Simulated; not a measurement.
## Run report: Al, molecular dynamics (part 1 of 4)

Al (slab, 20 atoms in the cell), computed with DFT PBE-D3(BJ), scalar-relativistic, plane waves, PAW, no spin polarisation.

The input holds or restrains some coordinates. It belongs to a series of runs on one base structure; here: dynamics from the last frame of the run before.

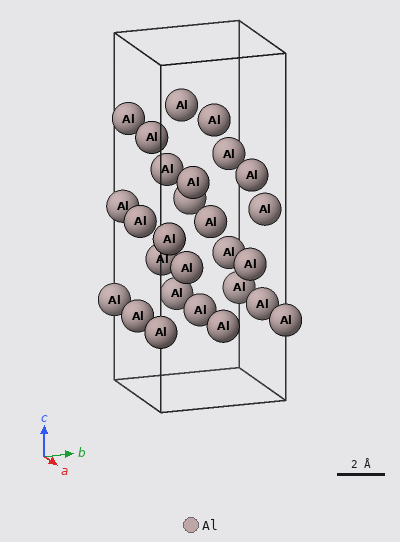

**Figure 1.** The input geometry (spheres-only view of the cell of the calculation, with the vacuum cut short, seen slightly off an axis).

## Input
```yaml
crystal:
  lattice:
    - [5.727565, 0.0, 0.0]
    - [0.0, 5.727565, 0.0]
    - [0.0, 0.0, 21.1]
  atoms:
    - { symbol: Al, position: [0.0, 0.0, 0.0473934] }
    - { symbol: Al, position: [0.5, 0.0, 0.0473934] }
    - { symbol: Al, position: [0.0, 0.5, 0.0473934] }
    - { symbol: Al, position: [0.5, 0.5, 0.0473934] }
    - { symbol: Al, position: [0.25684624, 0.28620987, 0.14354412] }
    - { symbol: Al, position: [0.75528407, 0.29845686, 0.15958781] }
    - { symbol: Al, position: [0.28427948, 0.81262881, 0.14565939] }
    - { symbol: Al, position: [0.75618863, 0.80626615, 0.15363181] }
    - { symbol: Al, position: [0.03406974, 0.05469661, 0.24556837] }
    - { symbol: Al, position: [0.49394222, 0.02284139, 0.24614712] }
    - { symbol: Al, position: [0.08196305, 0.57415174, 0.25258634] }
    - { symbol: Al, position: [0.55662443, 0.56454032, 0.23602482] }
    - { symbol: Al, position: [0.27305526, 0.32066821, 0.33313885] }
    - { symbol: Al, position: [0.75211059, 0.35045452, 0.33790757] }
    - { symbol: Al, position: [0.26906938, 0.81716446, 0.35338565] }
    - { symbol: Al, position: [0.74576854, 0.82398438, 0.34073562] }
    - { symbol: Al, position: [0.06103097, 0.08996116, 0.43190073] }
    - { symbol: Al, position: [0.55037693, 0.09404979, 0.42579294] }
    - { symbol: Al, position: [0.06001922, 0.51618567, 0.44929796] }
    - { symbol: Al, position: [0.50780179, 0.61074775, 0.44621605] }
basis:
  ecutwfc: 420.0
kpoints:
  mp_grid: { grid: [3, 3, 1] }
hamiltonian:
  xc: pbe
  dispersion: d3bj
scf:
  occupations: { method: fermi_dirac, width: 0.1 }
  lower_state_search: "off"
md:
  timestep: 3.0
  n_steps: 100
  ensemble: nve
  temperature: 2400.0
  initial_velocities: maxwell_boltzmann
  seed: 107810
  constraints: [{ sites: [0, 1, 2, 3] }]
```

Machine: 1 thread of Arm Neoverse V2, 24 GiB of memory available, shared host.

Launched with:
```bash
dft run input.yaml --threads 1 --pin off --max-ram 3072MiB --backend cpu --events-out ev --progress --plain --runs-dir out
```

## Output
```
Warning: md: disabling space-group detection — thermal motion breaks the input geometry's symmetry, so no spatial operation reduces the k-mesh or symmetrises the density; time reversal is kept, so that k and −k are solved as one point where they differ and the mesh holds both, and exact exchange and, on two spinor components, a DFT+U term hold to it where the run has them: on two components no moment then forms, and a state that bears one, which a typed moment (crystal.atoms[].spin; refused beside efield: under a hybrid functional) reaches, can lie lower, under hf by electronvolts; crystal.symmetry.detect: false (a key that needs symmetry detection or time reversal refuses this as the deck is read) with time_reversal: false beside it drops time reversal too
Engine: dft, aarch64-unknown-linux-gnu
Pseudopotentials: kind: paw
Pseudopotential: Al, paw, valence charge 3, recommended cutoff 420 eV (normal), Al.paw
Functional definition: PBE
  parameter kappa = 0.804
  parameter beta = 0.06672455060314922
  exchange = pbe_x(kappa = kappa, mu = beta*pi^2/3)
  correlation = pbe_c(beta = beta)
Crystal: 20 atoms, lattice volume = 692.186 Å³
Basis set: ecut = 420 eV, 13627 PW (Γ), exchange–correlation on 80×80×288 points (8 copies of the dense FFT grid, shifted against one another)
Bands: 50, of which v1, the nominal top of the filled ones, is band 30 counted from 1 (29 counted from 0)
Symmetry: 1 space group operations
k-points: 5 of 9 (time reversal used)
Non-local potential: Al, projectors of the file, l = 0: 2, l = 1: 2, l = 2: 1
PAW form: soft (Blöchl's): semilocal exchange-correlation on the pseudo side does not see the compensation charge
PAW one-centre angular grid: Al, 110 points (default); XC on 64 Gauss nodes
Initial density: superposition of atomic densities (neutral atoms: chi_scale 0, normalization atom), corrected by the library's trained network
Initial wavefunctions: pseudopotential atomic-orbital guess
Functional: x = pbe(κ = 0.804, μ = 0.2195149727645171), c = pbe(β = 0.06672455060314922)
SCF iter   1: F=—  HF=-10749.789181 eV  |F-HF|=—  |Δ(HF+E_count)|=         —  Δρ=2.00e-3  dr2=1.10e-1  ethr=1.77e-3  ⟨swp⟩=11.8  Hψ=1620  notcnv=0  defer=2
preconditioner: auto → LDOS  [metal: Δε(μ)=0.031 eV  Ē_g=6.135 eV  σ=0.100 eV  W_gap=0.08  n_scr=76 (ndim 8)  ℏωp=10.9 eV  f_vac=0.385  D(μ)=11.13/eV (n_scr^D=66)  β→1.0]
SCF iter   2: F=—  HF=-10749.767169 eV  |F-HF|=—  |Δ(HF+E_count)|=   2.20e-2  Δρ=9.48e-4  dr2=1.09e-2  ethr=1.84e-4  ⟨swp⟩=3.4  Hψ=499  notcnv=0  defer=3
SCF iter   3: F=—  HF=-10749.768268 eV  |F-HF|=—  |Δ(HF+E_count)|=   1.10e-3  Δρ=2.15e-4  dr2=1.67e-3  ethr=1.81e-5  ⟨swp⟩=2.2  Hψ=398  notcnv=0  defer=3
SCF iter   4: F=—  HF=-10749.768150 eV  |F-HF|=—  |Δ(HF+E_count)|=   1.19e-4  Δρ=6.63e-5  dr2=1.22e-4  ethr=2.78e-6  ⟨swp⟩=2.0  Hψ=372  notcnv=0  defer=3
SCF iter   5: F=—  HF=-10749.768158 eV  |F-HF|=—  |Δ(HF+E_count)|=   8.49e-6  Δρ=2.04e-5  dr2=8.09e-6  ethr=2.03e-7  ⟨swp⟩=2.0  Hψ=390  notcnv=0  defer=3
SCF iter   6: F=—  HF=-10749.768446 eV  |F-HF|=—  |Δ(HF+E_count)|=   2.88e-4  Δρ=7.03e-6  dr2=1.04e-6  ethr=1.35e-8  ⟨swp⟩=2.8  Hψ=528  notcnv=0  defer=3
SCF iter   7: F=—  HF=-10749.768447 eV  |F-HF|=—  |Δ(HF+E_count)|=   3.66e-7  Δρ=2.22e-6  dr2=9.03e-8  ethr=1.73e-9  ⟨swp⟩=2.6  Hψ=388  notcnv=0  defer=3
SCF iter   8: F=-10749.768447 eV  HF=-10749.768447 eV  |F-HF|=2.64e-10  |Δ(HF+E_count)|=   2.45e-8  Δρ=5.43e-7  dr2=3.66e-9  ethr=3.33e-11  ⟨swp⟩=5.0  Hψ=874  notcnv=0
SCF 1 converged in 8 iterations: F = -10749.768447 eV  dr2 = 3.66e-9
  greatest PAW one-centre occupation: 0.491 electrons in one spin orbital (limit 2), on the Al atom at site 18 (counted from 0), in its partial waves of l = 0
md step     0: t =     0.00 fs  T =  2400.0 K  F+E_penalty+E_count = -10749.76844659 eV  E_kin = 4.963584 eV  conserved = -10744.80486263 eV  (8 SCF iters)
Initial density: handed on by an earlier stage of this run
Initial wavefunctions: those handed on with the density
iter 1 solved again at ethr=9.36e-5 eV; its pass at ethr=3.10e-3 eV (dr2=5.61e-2 eV) is discarded
SCF iter   1: F=—  HF=-10749.927758 eV  |F-HF|=—  |Δ(HF+E_count)|=         —  Δρ=1.62e-3  dr2=6.47e-2  ethr=9.36e-5  ⟨swp⟩=2.0  Hψ=1468  notcnv=0
preconditioner: auto → LDOS  [metal: Δε(μ)=0.046 eV  Ē_g=6.126 eV  σ=0.100 eV  W_gap=0.11  n_scr=76 (ndim 8)  ℏωp=10.9 eV  f_vac=0.385  D(μ)=11.68/eV (n_scr^D=66)  β→1.0]
SCF iter   2: F=—  HF=-10749.916569 eV  |F-HF|=—  |Δ(HF+E_count)|=   1.12e-2  Δρ=8.95e-4  dr2=1.41e-2  ethr=9.36e-5  ⟨swp⟩=2.2  Hψ=398  notcnv=0
SCF iter   3: F=—  HF=-10749.914348 eV  |F-HF|=—  |Δ(HF+E_count)|=   2.22e-3  Δρ=2.09e-4  dr2=1.58e-3  ethr=2.35e-5  ⟨swp⟩=2.0  Hψ=409  notcnv=0
SCF iter   4: F=—  HF=-10749.914123 eV  |F-HF|=—  |Δ(HF+E_count)|=   2.25e-4  Δρ=5.52e-5  dr2=1.35e-4  ethr=2.63e-6  ⟨swp⟩=2.0  Hψ=406  notcnv=0
SCF iter   5: F=—  HF=-10749.914112 eV  |F-HF|=—  |Δ(HF+E_count)|=   1.13e-5  Δρ=1.62e-5  dr2=7.48e-6  ethr=2.25e-7  ⟨swp⟩=2.8  Hψ=366  notcnv=0
SCF iter   6: F=—  HF=-10749.914361 eV  |F-HF|=—  |Δ(HF+E_count)|=   2.49e-4  Δρ=5.87e-6  dr2=6.19e-7  ethr=1.25e-8  ⟨swp⟩=2.0  Hψ=403  notcnv=0
SCF iter   7: F=—  HF=-10749.914361 eV  |F-HF|=—  |Δ(HF+E_count)|=   1.93e-7  Δρ=1.60e-6  dr2=4.30e-8  ethr=1.03e-9  ⟨swp⟩=2.8  Hψ=453  notcnv=0
SCF iter   8: F=-10749.914361 eV  HF=-10749.914361 eV  |F-HF|=4.18e-10  |Δ(HF+E_count)|=   9.27e-9  Δρ=4.24e-7  dr2=2.80e-9  ethr=3.33e-11  ⟨swp⟩=4.8  Hψ=754  notcnv=0
SCF 2 converged in 8 iterations: F = -10749.914361 eV  dr2 = 2.80e-9
  greatest PAW one-centre occupation: 0.488 electrons in one spin orbital (limit 2), on the Al atom at site 18 (counted from 0), in its partial waves of l = 0
md step     1: t =     3.00 fs  T =  2469.9 K  F+E_penalty+E_count = -10749.91436123 eV  E_kin = 5.108190 eV  conserved = -10744.80617151 eV  (8 SCF iters, 3 dispersion substeps)
[... from here on the SCF iterations and repeated set-up lines of each step are left out, up to the last step ...]
SCF 3 converged in 8 iterations: F = -10749.964532 eV  dr2 = 4.10e-9
md step     2: t =     6.00 fs  T =  2493.7 K  F+E_penalty+E_count = -10749.96453193 eV  E_kin = 5.157459 eV  conserved = -10744.80707274 eV  (8 SCF iters, 3 dispersion substeps)
md step     3: t =     9.00 fs  T =  2465.6 K  F+E_penalty+E_count = -10749.90658639 eV  E_kin = 5.099278 eV  conserved = -10744.80730866 eV  (8 SCF iters, 3 dispersion substeps)
md step     4: t =    12.00 fs  T =  2385.0 K  F+E_penalty+E_count = -10749.73915139 eV  E_kin = 4.932520 eV  conserved = -10744.80663134 eV  (8 SCF iters, 3 dispersion substeps)
md step     5: t =    15.00 fs  T =  2258.1 K  F+E_penalty+E_count = -10749.47498856 eV  E_kin = 4.670017 eV  conserved = -10744.80497151 eV  (5 SCF iters, 3 dispersion substeps)
md step     6: t =    18.00 fs  T =  2098.0 K  F+E_penalty+E_count = -10749.14148787 eV  E_kin = 4.338917 eV  conserved = -10744.80257088 eV  (4 SCF iters, 3 dispersion substeps)
md step     7: t =    21.00 fs  T =  1922.8 K  F+E_penalty+E_count = -10748.77670659 eV  E_kin = 3.976689 eV  conserved = -10744.80001808 eV  (4 SCF iters, 3 dispersion substeps)
md step     8: t =    24.00 fs  T =  1751.5 K  F+E_penalty+E_count = -10748.42056840 eV  E_kin = 3.622474 eV  conserved = -10744.79809400 eV  (4 SCF iters, 3 dispersion substeps)
md step     9: t =    27.00 fs  T =  1598.6 K  F+E_penalty+E_count = -10748.10353848 eV  E_kin = 3.306149 eV  conserved = -10744.79738992 eV  (3 SCF iters, 3 dispersion substeps)
md step    10: t =    30.00 fs  T =  1470.1 K  F+E_penalty+E_count = -10747.83832239 eV  E_kin = 3.040453 eV  conserved = -10744.79786906 eV  (8 SCF iters, 3 dispersion substeps)
md step    11: t =    33.00 fs  T =  1364.4 K  F+E_penalty+E_count = -10747.62054294 eV  E_kin = 2.821759 eV  conserved = -10744.79878381 eV  (4 SCF iters, 3 dispersion substeps)
md step    12: t =    36.00 fs  T =  1276.6 K  F+E_penalty+E_count = -10747.43932303 eV  E_kin = 2.640167 eV  conserved = -10744.79915560 eV  (4 SCF iters, 3 dispersion substeps)
md step    13: t =    39.00 fs  T =  1205.2 K  F+E_penalty+E_count = -10747.29104947 eV  E_kin = 2.492555 eV  conserved = -10744.79849470 eV  (4 SCF iters, 3 dispersion substeps)
md step    14: t =    42.00 fs  T =  1155.2 K  F+E_penalty+E_count = -10747.18624069 eV  E_kin = 2.389072 eV  conserved = -10744.79716873 eV  (4 SCF iters, 3 dispersion substeps)
md step    15: t =    45.00 fs  T =  1135.5 K  F+E_penalty+E_count = -10747.14440655 eV  E_kin = 2.348334 eV  conserved = -10744.79607245 eV  (4 SCF iters, 3 dispersion substeps)
md step    16: t =    48.00 fs  T =  1153.4 K  F+E_penalty+E_count = -10747.18136720 eV  E_kin = 2.385460 eV  conserved = -10744.79590698 eV  (4 SCF iters, 3 dispersion substeps)
md step    17: t =    51.00 fs  T =  1209.9 K  F+E_penalty+E_count = -10747.29901160 eV  E_kin = 2.502271 eV  conserved = -10744.79674068 eV  (4 SCF iters, 3 dispersion substeps)
md step    18: t =    54.00 fs  T =  1298.6 K  F+E_penalty+E_count = -10747.48381102 eV  E_kin = 2.685648 eV  conserved = -10744.79816333 eV  (4 SCF iters, 3 dispersion substeps)
md step    19: t =    57.00 fs  T =  1408.3 K  F+E_penalty+E_count = -10747.71234849 eV  E_kin = 2.912644 eV  conserved = -10744.79970432 eV  (3 SCF iters, 3 dispersion substeps)
md step    20: t =    60.00 fs  T =  1526.6 K  F+E_penalty+E_count = -10747.95828455 eV  E_kin = 3.157221 eV  conserved = -10744.80106334 eV  (7 SCF iters, 3 dispersion substeps)
md step    21: t =    63.00 fs  T =  1641.6 K  F+E_penalty+E_count = -10748.19728390 eV  E_kin = 3.395185 eV  conserved = -10744.80209863 eV  (4 SCF iters, 3 dispersion substeps)
md step    22: t =    66.00 fs  T =  1744.0 K  F+E_penalty+E_count = -10748.40971501 eV  E_kin = 3.606967 eV  conserved = -10744.80274839 eV  (4 SCF iters, 3 dispersion substeps)
md step    23: t =    69.00 fs  T =  1827.3 K  F+E_penalty+E_count = -10748.58206701 eV  E_kin = 3.779072 eV  conserved = -10744.80299535 eV  (4 SCF iters, 3 dispersion substeps)
md step    24: t =    72.00 fs  T =  1887.9 K  F+E_penalty+E_count = -10748.70746556 eV  E_kin = 3.904576 eV  conserved = -10744.80288988 eV  (4 SCF iters, 3 dispersion substeps)
md step    25: t =    75.00 fs  T =  1925.6 K  F+E_penalty+E_count = -10748.78500583 eV  E_kin = 3.982433 eV  conserved = -10744.80257258 eV  (3 SCF iters, 3 dispersion substeps)
md step    26: t =    78.00 fs  T =  1941.5 K  F+E_penalty+E_count = -10748.81767440 eV  E_kin = 4.015433 eV  conserved = -10744.80224133 eV  (4 SCF iters, 3 dispersion substeps)
md step    27: t =    81.00 fs  T =  1937.6 K  F+E_penalty+E_count = -10748.80936628 eV  E_kin = 4.007306 eV  conserved = -10744.80205997 eV  (4 SCF iters, 3 dispersion substeps)
md step    28: t =    84.00 fs  T =  1914.9 K  F+E_penalty+E_count = -10748.76239624 eV  E_kin = 3.960331 eV  conserved = -10744.80206489 eV  (4 SCF iters, 3 dispersion substeps)
md step    29: t =    87.00 fs  T =  1873.6 K  F+E_penalty+E_count = -10748.67697982 eV  E_kin = 3.874849 eV  conserved = -10744.80213079 eV  (4 SCF iters, 3 dispersion substeps)
md step    30: t =    90.00 fs  T =  1813.7 K  F+E_penalty+E_count = -10748.55307663 eV  E_kin = 3.751036 eV  conserved = -10744.80204067 eV  (8 SCF iters, 3 dispersion substeps)
md step    31: t =    93.00 fs  T =  1736.8 K  F+E_penalty+E_count = -10748.39355011 eV  E_kin = 3.591951 eV  conserved = -10744.80159923 eV  (4 SCF iters, 3 dispersion substeps)
md step    32: t =    96.00 fs  T =  1647.0 K  F+E_penalty+E_count = -10748.20702852 eV  E_kin = 3.406321 eV  conserved = -10744.80070795 eV  (4 SCF iters, 3 dispersion substeps)
md step    33: t =    99.00 fs  T =  1552.0 K  F+E_penalty+E_count = -10748.00920953 eV  E_kin = 3.209800 eV  conserved = -10744.79940992 eV  (4 SCF iters, 3 dispersion substeps)
md step    34: t =   102.00 fs  T =  1462.1 K  F+E_penalty+E_count = -10747.82185081 eV  E_kin = 3.023934 eV  conserved = -10744.79791657 eV  (4 SCF iters, 3 dispersion substeps)
md step    35: t =   105.00 fs  T =  1389.0 K  F+E_penalty+E_count = -10747.66926641 eV  E_kin = 2.872707 eV  conserved = -10744.79655973 eV  (4 SCF iters, 3 dispersion substeps)
md step    36: t =   108.00 fs  T =  1343.0 K  F+E_penalty+E_count = -10747.57320251 eV  E_kin = 2.777538 eV  conserved = -10744.79566418 eV  (4 SCF iters, 3 dispersion substeps)
md step    37: t =   111.00 fs  T =  1330.9 K  F+E_penalty+E_count = -10747.54791218 eV  E_kin = 2.752483 eV  conserved = -10744.79542957 eV  (4 SCF iters, 3 dispersion substeps)
md step    38: t =   114.00 fs  T =  1354.4 K  F+E_penalty+E_count = -10747.59708542 eV  E_kin = 2.801191 eV  conserved = -10744.79589484 eV  (4 SCF iters, 3 dispersion substeps)
md step    39: t =   117.00 fs  T =  1410.1 K  F+E_penalty+E_count = -10747.71321185 eV  E_kin = 2.916242 eV  conserved = -10744.79697021 eV  (3 SCF iters, 3 dispersion substeps)
md step    40: t =   120.00 fs  T =  1489.5 K  F+E_penalty+E_count = -10747.87898935 eV  E_kin = 3.080504 eV  conserved = -10744.79848533 eV  (7 SCF iters, 3 dispersion substeps)
md step    41: t =   123.00 fs  T =  1581.1 K  F+E_penalty+E_count = -10748.07009727 eV  E_kin = 3.269879 eV  conserved = -10744.80021803 eV  (5 SCF iters, 3 dispersion substeps)
md step    42: t =   126.00 fs  T =  1671.5 K  F+E_penalty+E_count = -10748.25885853 eV  E_kin = 3.456952 eV  conserved = -10744.80190621 eV  (4 SCF iters, 3 dispersion substeps)
md step    43: t =   129.00 fs  T =  1748.1 K  F+E_penalty+E_count = -10748.41855915 eV  E_kin = 3.615297 eV  conserved = -10744.80326225 eV  (4 SCF iters, 3 dispersion substeps)
md step    44: t =   132.00 fs  T =  1800.6 K  F+E_penalty+E_count = -10748.52796981 eV  E_kin = 3.723919 eV  conserved = -10744.80405041 eV  (4 SCF iters, 3 dispersion substeps)
md step    45: t =   135.00 fs  T =  1823.2 K  F+E_penalty+E_count = -10748.57489719 eV  E_kin = 3.770692 eV  conserved = -10744.80420484 eV  (4 SCF iters, 3 dispersion substeps)
md step    46: t =   138.00 fs  T =  1814.8 K  F+E_penalty+E_count = -10748.55720608 eV  E_kin = 3.753328 eV  conserved = -10744.80387807 eV  (3 SCF iters, 3 dispersion substeps)
md step    47: t =   141.00 fs  T =  1778.1 K  F+E_penalty+E_count = -10748.48069967 eV  E_kin = 3.677361 eV  conserved = -10744.80333825 eV  (4 SCF iters, 3 dispersion substeps)
md step    48: t =   144.00 fs  T =  1717.8 K  F+E_penalty+E_count = -10748.35543355 eV  E_kin = 3.552708 eV  conserved = -10744.80272514 eV  (4 SCF iters, 3 dispersion substeps)
md step    49: t =   147.00 fs  T =  1640.1 K  F+E_penalty+E_count = -10748.19380083 eV  E_kin = 3.391937 eV  conserved = -10744.80186396 eV  (4 SCF iters, 3 dispersion substeps)
md step    50: t =   150.00 fs  T =  1553.2 K  F+E_penalty+E_count = -10748.01265530 eV  E_kin = 3.212233 eV  conserved = -10744.80042186 eV  (7 SCF iters, 3 dispersion substeps)
md step    51: t =   153.00 fs  T =  1469.3 K  F+E_penalty+E_count = -10747.83711906 eV  E_kin = 3.038705 eV  conserved = -10744.79841409 eV  (4 SCF iters, 3 dispersion substeps)
md step    52: t =   156.00 fs  T =  1403.5 K  F+E_penalty+E_count = -10747.69930365 eV  E_kin = 2.902751 eV  conserved = -10744.79655262 eV  (4 SCF iters, 3 dispersion substeps)
md step    53: t =   159.00 fs  T =  1369.3 K  F+E_penalty+E_count = -10747.62776232 eV  E_kin = 2.831944 eV  conserved = -10744.79581874 eV  (4 SCF iters, 3 dispersion substeps)
md step    54: t =   162.00 fs  T =  1371.9 K  F+E_penalty+E_count = -10747.63381320 eV  E_kin = 2.837288 eV  conserved = -10744.79652497 eV  (4 SCF iters, 3 dispersion substeps)
md step    55: t =   165.00 fs  T =  1406.6 K  F+E_penalty+E_count = -10747.70708484 eV  E_kin = 2.909048 eV  conserved = -10744.79803679 eV  (4 SCF iters, 3 dispersion substeps)
md step    56: t =   168.00 fs  T =  1462.4 K  F+E_penalty+E_count = -10747.82399468 eV  E_kin = 3.024483 eV  conserved = -10744.79951185 eV  (4 SCF iters, 3 dispersion substeps)
md step    57: t =   171.00 fs  T =  1527.4 K  F+E_penalty+E_count = -10747.95962807 eV  E_kin = 3.158981 eV  conserved = -10744.80064722 eV  (4 SCF iters, 3 dispersion substeps)
md step    58: t =   174.00 fs  T =  1591.4 K  F+E_penalty+E_count = -10748.09292770 eV  E_kin = 3.291291 eV  conserved = -10744.80163691 eV  (3 SCF iters, 3 dispersion substeps)
md step    59: t =   177.00 fs  T =  1645.2 K  F+E_penalty+E_count = -10748.20522132 eV  E_kin = 3.402576 eV  conserved = -10744.80264528 eV  (3 SCF iters, 3 dispersion substeps)
md step    60: t =   180.00 fs  T =  1680.4 K  F+E_penalty+E_count = -10748.27879140 eV  E_kin = 3.475325 eV  conserved = -10744.80346687 eV  (7 SCF iters, 3 dispersion substeps)
md step    61: t =   183.00 fs  T =  1690.6 K  F+E_penalty+E_count = -10748.30011102 eV  E_kin = 3.496482 eV  conserved = -10744.80362856 eV  (4 SCF iters, 3 dispersion substeps)
md step    62: t =   186.00 fs  T =  1674.8 K  F+E_penalty+E_count = -10748.26653270 eV  E_kin = 3.463768 eV  conserved = -10744.80276476 eV  (4 SCF iters, 3 dispersion substeps)
md step    63: t =   189.00 fs  T =  1639.2 K  F+E_penalty+E_count = -10748.19111371 eV  E_kin = 3.390090 eV  conserved = -10744.80102349 eV  (4 SCF iters, 3 dispersion substeps)
md step    64: t =   192.00 fs  T =  1596.0 K  F+E_penalty+E_count = -10748.09991555 eV  E_kin = 3.300707 eV  conserved = -10744.79920806 eV  (4 SCF iters, 3 dispersion substeps)
md step    65: t =   195.00 fs  T =  1557.9 K  F+E_penalty+E_count = -10748.02030010 eV  E_kin = 3.221956 eV  conserved = -10744.79834423 eV  (4 SCF iters, 3 dispersion substeps)
md step    66: t =   198.00 fs  T =  1531.6 K  F+E_penalty+E_count = -10747.96640322 eV  E_kin = 3.167511 eV  conserved = -10744.79889248 eV  (4 SCF iters, 3 dispersion substeps)
md step    67: t =   201.00 fs  T =  1514.4 K  F+E_penalty+E_count = -10747.93244561 eV  E_kin = 3.132053 eV  conserved = -10744.80039311 eV  (4 SCF iters, 3 dispersion substeps)
md step    68: t =   204.00 fs  T =  1497.4 K  F+E_penalty+E_count = -10747.89882602 eV  E_kin = 3.096919 eV  conserved = -10744.80190696 eV  (4 SCF iters, 3 dispersion substeps)
md step    69: t =   207.00 fs  T =  1471.2 K  F+E_penalty+E_count = -10747.84529097 eV  E_kin = 3.042618 eV  conserved = -10744.80267301 eV  (4 SCF iters, 3 dispersion substeps)
md step    70: t =   210.00 fs  T =  1431.1 K  F+E_penalty+E_count = -10747.76208298 eV  E_kin = 2.959706 eV  conserved = -10744.80237721 eV  (7 SCF iters, 3 dispersion substeps)
md step    71: t =   213.00 fs  T =  1379.8 K  F+E_penalty+E_count = -10747.65477504 eV  E_kin = 2.853672 eV  conserved = -10744.80110329 eV  (4 SCF iters, 3 dispersion substeps)
md step    72: t =   216.00 fs  T =  1326.7 K  F+E_penalty+E_count = -10747.54302528 eV  E_kin = 2.743780 eV  conserved = -10744.79924491 eV  (4 SCF iters, 3 dispersion substeps)
md step    73: t =   219.00 fs  T =  1284.8 K  F+E_penalty+E_count = -10747.45456414 eV  E_kin = 2.657158 eV  conserved = -10744.79740571 eV  (4 SCF iters, 3 dispersion substeps)
```

Cost: the PBE-D3(BJ) dynamics run behind this (20 atoms in its input) took 17 min on one thread of Arm Neoverse V2. The machine was shared, and the program was a development build.
